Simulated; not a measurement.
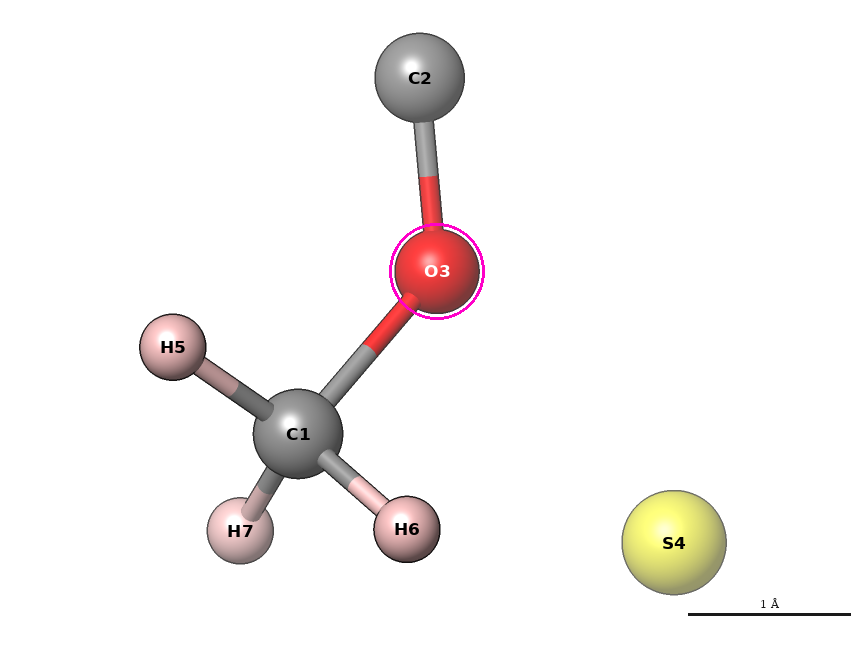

Orthographic view. Atoms fade into the background with distance from the viewer. Charge −1, singlet. Computed geometry: PBE0-D4/def2-TZVPD optimisation. No frequency run is at hand to confirm it as a minimum.

Which atoms are bonded to the circled atom?

The circled atom is O3; it is bonded to C1, C2.

Which two atoms are farthest apart in space?

S4 and H5, 4.01 Å.

Which atom is farthest from the viewer?

S4, 1.3 Å behind the mean position.

Of C1 and H7, which is nearer the viewer?

C1; the bond to H7 points away from the viewer, so it looks shorter than its 1.09 Å.

Run time: the PBE0-D4/def2-TZVPD run behind this (7 atoms in its input) needed 2.2 min (wall time) on 2 threads of Arm Neoverse V2. The host was shared, and the program was a development build.
